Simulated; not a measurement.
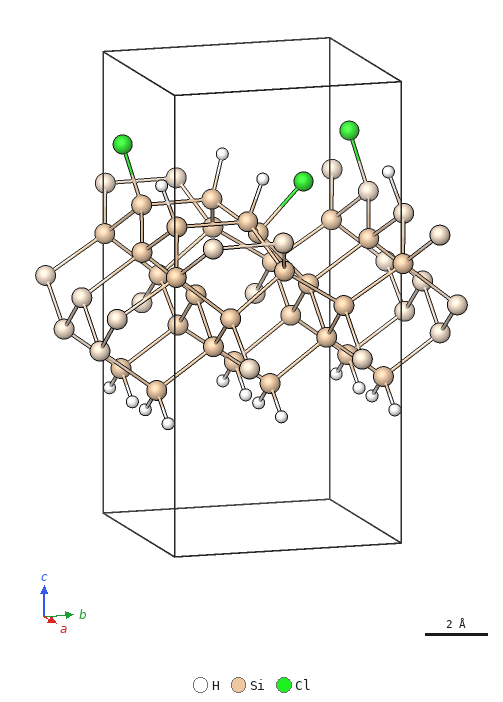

The input geometry (ball-and-stick view of the cell of the calculation, with the vacuum cut short, seen slightly off an axis; neighbours outside the cell are drawn fainter). An atom can appear more than once, as a periodic image.

## Run report: Si20H11Cl2, nudged elastic band (part 1 of 3)

- system: Si20H11Cl2 (slab, 33 atoms in the cell)
- method: DFT PBE, scalar-relativistic, plane waves, PAW, PAW set soft_1, spin-polarised

The run did not end well. The input holds or restrains some coordinates. It belongs to a series of runs on one base structure; here: band between the two ends.

### Input
```yaml
crystal:
  lattice:
    - [7.67918, 0.0, 0.0]
    - [0.0, 7.67918, 0.0]
    - [0.0, 0.0, 20.554362]
  atoms:
    - { symbol: H, position: [0.409392, 0.0, 0.0486515] }
    - { symbol: H, position: [0.090608, 0.0, 0.0486515] }
    - { symbol: H, position: [0.909392, 0.0, 0.0486515] }
    - { symbol: H, position: [0.590608, 0.0, 0.0486515] }
    - { symbol: H, position: [0.409392, 0.5, 0.0486515] }
    - { symbol: H, position: [0.090608, 0.5, 0.0486515] }
    - { symbol: H, position: [0.909392, 0.5, 0.0486515] }
    - { symbol: H, position: [0.590608, 0.5, 0.0486515] }
    - { symbol: Si, position: [0.25, 0.0, 0.0907593] }
    - { symbol: Si, position: [0.75, 0.0, 0.0907593] }
    - { symbol: Si, position: [0.25, 0.5, 0.0907593] }
    - { symbol: Si, position: [0.75, 0.5, 0.0907593] }
    - { symbol: Si, position: [0.25173394, 0.25105779, 0.15486793] }
    - { symbol: Si, position: [0.74762231, 0.25096247, 0.15511343] }
    - { symbol: Si, position: [0.24987409, 0.74924613, 0.15942054] }
    - { symbol: Si, position: [0.750626, 0.74954043, 0.15933645] }
    - { symbol: Si, position: [0.00018895, 0.24707059, 0.21773546] }
    - { symbol: Si, position: [0.49908691, 0.25207624, 0.22070548] }
    - { symbol: Si, position: [0.00016282, 0.74671102, 0.22780367] }
    - { symbol: Si, position: [0.50045101, 0.74839361, 0.22737325] }
    - { symbol: Si, position: [-0.00103881, 0.00774776, 0.28899301] }
    - { symbol: Si, position: [0.50023658, 0.0138642, 0.29401318] }
    - { symbol: Si, position: [0.0008554, 0.48414656, 0.28875256] }
    - { symbol: Si, position: [0.50409105, 0.52525118, 0.31427249] }
    - { symbol: Si, position: [0.24355389, 0.09329305, 0.34997701] }
    - { symbol: Si, position: [0.75484083, 0.08755138, 0.3508649] }
    - { symbol: Si, position: [0.24138639, 0.40380342, 0.35245932] }
    - { symbol: Si, position: [0.76336481, 0.39714855, 0.35316267] }
    - { symbol: H, position: [0.75969428, 0.01881206, 0.41890859] }
    - { symbol: H, position: [0.21352562, 0.45858399, 0.42165916] }
    - { symbol: H, position: [0.79102303, 0.45486116, 0.42206348] }
    - { symbol: Cl, position: [0.51274162, 0.72230921, 0.3928192] }
    - { symbol: Cl, position: [0.2215243, 1.01647862, 0.44732678] }
magnetization:
  spin_polarized: true
basis:
  ecutwfc: 420.0
kpoints:
  mp_grid: { grid: [2, 2, 1] }
hamiltonian:
  xc: pbe
  pseudopotentials: { kind: paw, paw: { folder: soft_1 } }
scf:
  occupations: { method: gaussian, width: 0.02 }
  lower_state_search: "off"
neb:
  images: 7
  f_tol: 0.05
  initial_path: idpp
  max_iterations: 15
  spring: 1.0
  constraints: [{ sites: [0, 1, 2, 3, 4, 5, 6, 7, 8, 9, 10, 11] }]
  final_atoms:
    - { symbol: H, position: [0.40939201, 0.0, 0.04865147] }
    - { symbol: H, position: [0.09060797, 0.0, 0.04865147] }
    - { symbol: H, position: [0.90939198, 0.0, 0.04865147] }
    - { symbol: H, position: [0.59060795, 0.0, 0.04865147] }
    - { symbol: H, position: [0.40939201, 0.49999998, 0.04865147] }
    - { symbol: H, position: [0.09060797, 0.49999998, 0.04865147] }
    - { symbol: H, position: [0.90939198, 0.49999998, 0.04865147] }
    - { symbol: H, position: [0.59060795, 0.49999998, 0.04865147] }
    - { symbol: Si, position: [0.24999999, 0.0, 0.09075932] }
    - { symbol: Si, position: [0.74999997, 0.0, 0.09075932] }
    - { symbol: Si, position: [0.24999999, 0.49999998, 0.09075932] }
    - { symbol: Si, position: [0.74999997, 0.49999998, 0.09075932] }
    - { symbol: Si, position: [0.24824428, 0.251079, 0.15482485] }
    - { symbol: Si, position: [0.75240776, 0.25098664, 0.15510845] }
    - { symbol: Si, position: [0.25010852, 0.74925539, 0.15941408] }
    - { symbol: Si, position: [0.74942742, 0.74969698, 0.15935147] }
    - { symbol: Si, position: [0.0009788, 0.25211852, 0.2206803] }
    - { symbol: Si, position: [0.49974372, 0.24704425, 0.21767442] }
    - { symbol: Si, position: [-0.00040711, 0.74860271, 0.22737519] }
    - { symbol: Si, position: [0.49982145, 0.74662424, 0.2277456] }
    - { symbol: Si, position: [-0.00036911, 0.01410122, 0.29397648] }
    - { symbol: Si, position: [0.50107137, 0.00776517, 0.28889238] }
    - { symbol: Si, position: [-0.00396064, 0.52508176, 0.31424066] }
    - { symbol: Si, position: [0.49920406, 0.48405316, 0.28868601] }
    - { symbol: Si, position: [0.25638326, 0.09277036, 0.34995546] }
    - { symbol: Si, position: [0.74507158, 0.08738407, 0.35084116] }
    - { symbol: Si, position: [0.25872429, 0.40323624, 0.35235364] }
    - { symbol: Si, position: [0.73667975, 0.39703347, 0.35316047] }
    - { symbol: H, position: [0.74007386, 0.01852284, 0.41887918] }
    - { symbol: H, position: [0.28707123, 0.45781775, 0.42156604] }
    - { symbol: H, position: [0.70887222, 0.45436339, 0.42210612] }
    - { symbol: Cl, position: [0.27910957, 1.01647497, 0.44725856] }
    - { symbol: Cl, position: [0.98655188, 0.72224182, 0.39260028] }
  order_check: false
```

Launched with:
```bash
dft run input.yaml --threads 4 --pin off --max-ram 10240MiB --backend cpu --events-out ev --progress --plain --runs-dir out
```

### Output
```
Warning: neb: disabling space-group detection — the band's intermediate images generally break the endpoint symmetry, so no spatial operation reduces the k-mesh or symmetrises the density, except that a semilocal band can use its path's symmetry ahead of convergence; time reversal is kept, so that k and −k are solved as one point where they differ and the mesh holds both, and exact exchange and, on two spinor components, a DFT+U term hold to it where the run has them: on two components no moment then forms, and a state that bears one, which a typed moment (crystal.atoms[].spin; refused beside efield: under a hybrid functional) reaches, can lie lower, under hf by electronvolts; crystal.symmetry.detect: false (a key that needs symmetry detection or time reversal refuses this as the deck is read) with time_reversal: false beside it drops time reversal too
Warning: between the path's two end points as given, atom 32 moves 6.394 Å, but a periodic copy of its final position lies 3.103 Å from its initial position (atoms with a nearer copy: 1). The path is placed between the positions as given. If the final geometry was wrapped back into the cell, it goes the long way round and its barrier is wrong: give each position of final_atoms that was wrapped, be it another atom's, in the copy that is meant, in a crystal or on a slab the one nearest to the atom's initial position, of atoms alone in their cell the one beside the others as in crystal.atoms, all in one place with crystal.atoms. If the atom really moves that far, or all atoms stand shifted by as much, ignore this warning
Engine: dft, aarch64-unknown-linux-gnu
Pseudopotentials: kind: paw
Pseudopotential: H, paw, valence charge 1, recommended cutoff 420 eV (normal), [file]
Pseudopotential: Si, paw, valence charge 4, recommended cutoff 420 eV (normal), [file]
Pseudopotential: Cl, paw, valence charge 7, recommended cutoff 420 eV (normal), [file]
Functional definition: PBE
  parameter kappa = 0.804
  parameter beta = 0.06672455060314922
  exchange = pbe_x(kappa = kappa, mu = beta*pi^2/3)
  correlation = pbe_c(beta = beta)
parallel-image band execution: 4 concurrent image workers
NEB image 0
Crystal: 33 atoms, lattice volume = 1212.087 Å³
Basis set: ecut = 420 eV, 23641 PW (Γ), exchange–correlation on 108×108×288 points (8 copies of the dense FFT grid, shifted against one another)
Bands: 86, of which v1, the nominal top of the filled ones, is band 53 counted from 1 (52 counted from 0)
Symmetry: 1 space group operations
k-points: 4
Non-local potential: H, projectors of the file, l = 0: 2, l = 1: 1
Non-local potential: Si, projectors of the file, l = 0: 2, l = 1: 2, l = 2: 1
Non-local potential: Cl, projectors of the file, l = 0: 2, l = 1: 2, l = 2: 1
PAW form: soft (Blöchl's): semilocal exchange-correlation on the pseudo side does not see the compensation charge
PAW one-centre angular grid: H, 110 points (default); XC on 64 Gauss nodes
PAW one-centre angular grid: Si, 110 points (default); XC on 64 Gauss nodes
PAW one-centre angular grid: Cl, 110 points (default); XC on 64 Gauss nodes
Initial density: superposition of atomic densities (neutral atoms: chi_scale 0, normalization atom)
Initial wavefunctions: pseudopotential atomic-orbital guess
Functional: x = pbe(κ = 0.804, μ = 0.2195149727645171), c = pbe(β = 0.06672455060314922)
SCF iter   1: F=—  HF=-15053.223335 eV  |F-HF|=—  |Δ(HF+E_count)|=         —  Δρ=1.99e-2 (↑1.99e-2 ↓1.99e-2)  dr2=1.77e1  dr2_m=0.00e0  M=0.000 μB ∫|m|=0.000 μB  β_m=0.30  ethr=3.10e-3  ⟨swp⟩=8.5  Hψ=2048  notcnv=0  defer=63
preconditioner: auto → Resta (q_TF=auto, 1.815 Å⁻¹)  ε∞=2.5  [insulator: Δε(μ)=0.546 eV  Ē_g=8.817 eV  σ=0.020 eV  W_gap=1.00  n_scr=110 (ndim 8)  ℏωp=10.7 eV  f_vac=0.477  D(μ)=0.00/eV (n_scr^D=0)  ε∞_Penn≈2.5  vacuum switching on, ρ_ref=5.6e-3 e/Å³]
spin=Collinear: Resta preconditioning applied to the charge; magnetization (m = ρ↑ − ρ↓) channel mixes plain (no charge-response kernel on spin).
SCF iter   2: F=—  HF=-15050.415046 eV  |F-HF|=—  |Δ(HF+E_count)|=    2.81e0  Δρ=1.36e-2 (↑1.36e-2 ↓1.36e-2)  dr2=8.35e0  dr2_m=0.00e0  M=0.000 μB ∫|m|=0.000 μB  β_m=0.62  ethr=3.10e-3  ⟨swp⟩=3.0  Hψ=514  notcnv=0  defer=108
SCF iter   3: F=—  HF=-15048.049859 eV  |F-HF|=—  |Δ(HF+E_count)|=    2.37e0  Δρ=1.51e-3 (↑1.51e-3 ↓1.51e-3)  dr2=4.08e-1  dr2_m=0.00e0  M=0.000 μB ∫|m|=0.000 μB  β_m=0.57  ethr=3.10e-3  ⟨swp⟩=3.0  Hψ=530  notcnv=0  defer=108
SCF iter   4: F=—  HF=-15048.014474 eV  |F-HF|=—  |Δ(HF+E_count)|=   3.54e-2  Δρ=7.34e-4 (↑7.34e-4 ↓7.34e-4)  dr2=4.94e-2  dr2_m=0.00e0  M=0.000 μB ∫|m|=0.000 μB  β_m=0.66  ethr=3.89e-4  ⟨swp⟩=3.2  Hψ=472  notcnv=0  defer=113
SCF iter   5: F=—  HF=-15048.025907 eV  |F-HF|=—  |Δ(HF+E_count)|=   1.14e-2  Δρ=3.10e-4 (↑3.10e-4 ↓3.10e-4)  dr2=2.86e-2  dr2_m=0.00e0  M=0.000 μB ∫|m|=0.000 μB  β_m=0.59  ethr=4.70e-5  ⟨swp⟩=3.5  Hψ=401  notcnv=0  defer=113
SCF iter   6: F=—  HF=-15048.024493 eV  |F-HF|=—  |Δ(HF+E_count)|=   1.41e-3  Δρ=1.32e-4 (↑1.32e-4 ↓1.32e-4)  dr2=1.98e-3  dr2_m=0.00e0  M=0.000 μB ∫|m|=0.000 μB  β_m=0.62  ethr=2.73e-5  ⟨swp⟩=3.0  Hψ=348  notcnv=0  defer=112
SCF iter   7: F=—  HF=-15048.024959 eV  |F-HF|=—  |Δ(HF+E_count)|=   4.67e-4  Δρ=4.80e-5 (↑4.80e-5 ↓4.80e-5)  dr2=1.69e-4  dr2_m=0.00e0  M=0.000 μB ∫|m|=0.000 μB  β_m=0.65  ethr=1.89e-6  ⟨swp⟩=2.5  Hψ=479  notcnv=0  defer=112
SCF iter   8: F=—  HF=-15048.025066 eV  |F-HF|=—  |Δ(HF+E_count)|=   1.06e-4  Δρ=1.67e-5 (↑1.67e-5 ↓1.67e-5)  dr2=1.40e-5  dr2_m=0.00e0  M=0.000 μB ∫|m|=0.000 μB  β_m=0.71  ethr=1.61e-7  ⟨swp⟩=2.0  Hψ=405  notcnv=0  defer=112
SCF iter   9: F=—  HF=-15048.025326 eV  |F-HF|=—  |Δ(HF+E_count)|=   2.60e-4  Δρ=3.98e-6 (↑3.98e-6 ↓3.98e-6)  dr2=1.25e-6  dr2_m=0.00e0  M=0.000 μB ∫|m|=0.000 μB  β_m=0.72  ethr=1.34e-8  ⟨swp⟩=2.0  Hψ=471  notcnv=0  defer=112
SCF iter  10: F=—  HF=-15048.025327 eV  |F-HF|=—  |Δ(HF+E_count)|=   9.10e-7  Δρ=1.32e-6 (↑1.32e-6 ↓1.32e-6)  dr2=1.39e-7  dr2_m=0.00e0  M=0.000 μB ∫|m|=0.000 μB  β_m=0.74  ethr=1.19e-9  ⟨swp⟩=2.0  Hψ=404  notcnv=0  defer=112
SCF iter  11: F=-15048.025327 eV  HF=-15048.025327 eV  |F-HF|=9.57e-9  |Δ(HF+E_count)|=   1.31e-7  Δρ=4.31e-7 (↑4.31e-7 ↓4.31e-7)  dr2=1.81e-8  dr2_m=0.00e0  M=0.000 μB ∫|m|=0.000 μB  ethr=9.52e-11  ⟨swp⟩=4.5  Hψ=977  notcnv=0
SCF 1 converged in 11 iterations: F = -15048.025327 eV  dr2 = 1.81e-8
  greatest PAW one-centre occupation: 0.909 electrons in one spin orbital (limit 2), on the Cl atom at site 31 (counted from 0), in its partial waves of l = 0
NSCF: frozen V_eff on 4 k-points
NEB image 8
SCF iter   1: F=—  HF=-15053.225612 eV  |F-HF|=—  |Δ(HF+E_count)|=         —  Δρ=2.00e-2 (↑2.00e-2 ↓2.00e-2)  dr2=1.77e1  dr2_m=0.00e0  M=0.000 μB ∫|m|=0.000 μB  β_m=0.30  ethr=3.10e-3  ⟨swp⟩=9.2  Hψ=2117  notcnv=0  defer=57
preconditioner: auto → Resta (q_TF=auto, 1.815 Å⁻¹)  ε∞=2.5  [insulator: Δε(μ)=0.547 eV  Ē_g=8.816 eV  σ=0.020 eV  W_gap=1.00  n_scr=110 (ndim 8)  ℏωp=10.7 eV  f_vac=0.477  D(μ)=0.00/eV (n_scr^D=0)  ε∞_Penn≈2.5  vacuum switching on, ρ_ref=5.6e-3 e/Å³]
spin=Collinear: Resta preconditioning applied to the charge; magnetization (m = ρ↑ − ρ↓) channel mixes plain (no charge-response kernel on spin).
SCF iter   2: F=—  HF=-15050.415576 eV  |F-HF|=—  |Δ(HF+E_count)|=    2.81e0  Δρ=1.36e-2 (↑1.36e-2 ↓1.36e-2)  dr2=8.35e0  dr2_m=0.00e0  M=0.000 μB ∫|m|=0.000 μB  β_m=0.62  ethr=3.10e-3  ⟨swp⟩=3.2  Hψ=522  notcnv=0  defer=106
SCF iter   3: F=—  HF=-15048.049575 eV  |F-HF|=—  |Δ(HF+E_count)|=    2.37e0  Δρ=1.51e-3 (↑1.51e-3 ↓1.51e-3)  dr2=4.06e-1  dr2_m=0.00e0  M=0.000 μB ∫|m|=0.000 μB  β_m=0.57  ethr=3.10e-3  ⟨swp⟩=3.2  Hψ=531  notcnv=0  defer=106
SCF iter   4: F=—  HF=-15048.014240 eV  |F-HF|=—  |Δ(HF+E_count)|=   3.53e-2  Δρ=7.28e-4 (↑7.28e-4 ↓7.28e-4)  dr2=4.89e-2  dr2_m=0.00e0  M=0.000 μB ∫|m|=0.000 μB  β_m=0.66  ethr=3.87e-4  ⟨swp⟩=3.5  Hψ=510  notcnv=0  defer=113
SCF iter   5: F=—  HF=-15048.025727 eV  |F-HF|=—  |Δ(HF+E_count)|=   1.15e-2  Δρ=3.08e-4 (↑3.08e-4 ↓3.08e-4)  dr2=2.79e-2  dr2_m=0.00e0  M=0.000 μB ∫|m|=0.000 μB  β_m=0.59  ethr=4.65e-5  ⟨swp⟩=3.5  Hψ=394  notcnv=0  defer=113
SCF iter   6: F=—  HF=-15048.024398 eV  |F-HF|=—  |Δ(HF+E_count)|=   1.33e-3  Δρ=1.28e-4 (↑1.28e-4 ↓1.28e-4)  dr2=1.96e-3  dr2_m=0.00e0  M=0.000 μB ∫|m|=0.000 μB  β_m=0.62  ethr=2.66e-5  ⟨swp⟩=3.0  Hψ=348  notcnv=0  defer=112
SCF iter   7: F=—  HF=-15048.024864 eV  |F-HF|=—  |Δ(HF+E_count)|=   4.66e-4  Δρ=4.59e-5 (↑4.59e-5 ↓4.59e-5)  dr2=1.47e-4  dr2_m=0.00e0  M=0.000 μB ∫|m|=0.000 μB  β_m=0.66  ethr=1.87e-6  ⟨swp⟩=2.5  Hψ=467  notcnv=0  defer=112
SCF iter   8: F=—  HF=-15048.024969 eV  |F-HF|=—  |Δ(HF+E_count)|=   1.05e-4  Δρ=1.56e-5 (↑1.56e-5 ↓1.56e-5)  dr2=1.28e-5  dr2_m=0.00e0  M=0.000 μB ∫|m|=0.000 μB  β_m=0.71  ethr=1.40e-7  ⟨swp⟩=2.0  Hψ=405  notcnv=0  defer=112
SCF iter   9: F=—  HF=-15048.025243 eV  |F-HF|=—  |Δ(HF+E_count)|=   2.73e-4  Δρ=3.73e-6 (↑3.73e-6 ↓3.73e-6)  dr2=1.09e-6  dr2_m=0.00e0  M=0.000 μB ∫|m|=0.000 μB  β_m=0.72  ethr=1.22e-8  ⟨swp⟩=2.0  Hψ=471  notcnv=0  defer=112
SCF iter  10: F=—  HF=-15048.025243 eV  |F-HF|=—  |Δ(HF+E_count)|=   8.41e-7  Δρ=1.25e-6 (↑1.25e-6 ↓1.25e-6)  dr2=1.34e-7  dr2_m=0.00e0  M=0.000 μB ∫|m|=0.000 μB  β_m=0.74  ethr=1.04e-9  ⟨swp⟩=2.0  Hψ=406  notcnv=0  defer=112
SCF iter  11: F=-15048.025243 eV  HF=-15048.025243 eV  |F-HF|=8.60e-9  |Δ(HF+E_count)|=   1.15e-7  Δρ=4.13e-7 (↑4.13e-7 ↓4.13e-7)  dr2=1.74e-8  dr2_m=0.00e0  M=0.000 μB ∫|m|=0.000 μB  ethr=9.52e-11  ⟨swp⟩=4.5  Hψ=964  notcnv=0
[...]
  greatest PAW one-centre occupation: 0.909 electrons in one spin orbital (limit 2), on the Cl atom at site 32 (counted from 0), in its partial waves of l = 0
NSCF: frozen V_eff on 4 k-points
NEB end point (image 0): max|allowed force component| = 2.413e-2 eV/Å (the criterion of neb.relax_end_points is 1.000e-2)
NEB end point (image 8): max|allowed force component| = 1.582e-2 eV/Å (the criterion of neb.relax_end_points is 1.000e-2)
NEB image 1
preconditioner: auto → Resta (q_TF=auto, 1.815 Å⁻¹)  ε∞=2.5  [insulator: Δε(μ)=0.491 eV  Ē_g=9.014 eV  σ=0.020 eV  W_gap=1.00  n_scr=110 (ndim 8)  ℏωp=10.9 eV  f_vac=0.469  D(μ)=0.00/eV (n_scr^D=0)  ε∞_Penn≈2.5  vacuum switching on, ρ_ref=5.9e-3 e/Å³]
spin=Collinear: Resta preconditioning applied to the charge; magnetization (m = ρ↑ − ρ↓) channel mixes plain (no charge-response kernel on spin).
  greatest PAW one-centre occupation: 0.912 electrons in one spin orbital (limit 2), on the Cl atom at site 31 (counted from 0), in its partial waves of l = 0
NEB image 2
preconditioner: auto → Resta (q_TF=auto, 1.815 Å⁻¹)  ε∞=2.5  [insulator: Δε(μ)=0.247 eV  Ē_g=8.963 eV  σ=0.020 eV  W_gap=1.00  n_scr=110 (ndim 8)  ℏωp=10.9 eV  f_vac=0.464  D(μ)=0.00/eV (n_scr^D=0)  ε∞_Penn≈2.5  vacuum switching on, ρ_ref=5.8e-3 e/Å³]
spin=Collinear: Resta preconditioning applied to the charge; magnetization (m = ρ↑ − ρ↓) channel mixes plain (no charge-response kernel on spin).
  greatest PAW one-centre occupation: 0.913 electrons in one spin orbital (limit 2), on the Cl atom at site 31 (counted from 0), in its partial waves of l = 0
NEB image 3
preconditioner: auto → LDOS  [metal: Δε(μ)=0.006 eV  Ē_g=8.970 eV  σ=0.020 eV  W_gap=0.18  n_scr=110 (ndim 8)  ℏωp=10.9 eV  f_vac=0.462  D(μ)=27.52/eV (n_scr^D=176)]
spin=Collinear: LDOS preconditioning applied to the charge; magnetization (m = ρ↑ − ρ↓) channel mixes plain (no charge-response kernel on spin).
preconditioner: auto → Resta (q_TF=auto, 1.815 Å⁻¹)  ε∞=2.5  [insulator: Δε(μ)=0.033 eV  Ē_g=8.799 eV  σ=0.020 eV  W_gap=0.75  n_scr=110 (ndim 8)  ℏωp=10.9 eV  f_vac=0.471  D(μ)=14.90/eV (n_scr^D=72)  ε∞_Penn≈2.5  vacuum switching on, ρ_ref=5.6e-3 e/Å³]
spin=Collinear: Resta preconditioning applied to the charge; magnetization (m = ρ↑ − ρ↓) channel mixes plain (no charge-response kernel on spin).
NEB image 4
preconditioner: auto → LDOS  [metal: Δε(μ)=0.016 eV  Ē_g=8.989 eV  σ=0.020 eV  W_gap=0.41  n_scr=110 (ndim 8)  ℏωp=10.9 eV  f_vac=0.459  D(μ)=31.62/eV (n_scr^D=210)]
spin=Collinear: LDOS preconditioning applied to the charge; magnetization (m = ρ↑ − ρ↓) channel mixes plain (no charge-response kernel on spin).
  greatest PAW one-centre occupation: 0.911 electrons in one spin orbital (limit 2), on the Cl atom at site 32 (counted from 0), in its partial waves of l = 0
NEB image 5
preconditioner: auto → Resta (q_TF=auto, 1.815 Å⁻¹)  ε∞=2.5  [insulator: Δε(μ)=0.041 eV  Ē_g=9.003 eV  σ=0.020 eV  W_gap=0.85  n_scr=110 (ndim 8)  ℏωp=10.9 eV  f_vac=0.456  D(μ)=9.88/eV (n_scr^D=38)  ε∞_Penn≈2.5  vacuum switching on, ρ_ref=5.9e-3 e/Å³]
spin=Collinear: Resta preconditioning applied to the charge; magnetization (m = ρ↑ − ρ↓) channel mixes plain (no charge-response kernel on spin).
preconditioner: auto → LDOS  [metal: Δε(μ)=0.014 eV  Ē_g=8.722 eV  σ=0.020 eV  W_gap=0.38  n_scr=110 (ndim 8)  ℏωp=10.9 eV  f_vac=0.461  D(μ)=55.00/eV (n_scr^D=486)]
spin=Collinear: LDOS preconditioning applied to the charge; magnetization (m = ρ↑ − ρ↓) channel mixes plain (no charge-response kernel on spin).
  greatest PAW one-centre occupation: 0.910 electrons in one spin orbital (limit 2), on the Cl atom at site 32 (counted from 0), in its partial waves of l = 0
```

The PBE path search behind this (33 atoms in its input) lasted 20 min of wall time on 4 threads of Arm Neoverse V2, with a peak memory of 6.3 GiB. The host was shared with other jobs. The program was a development build.
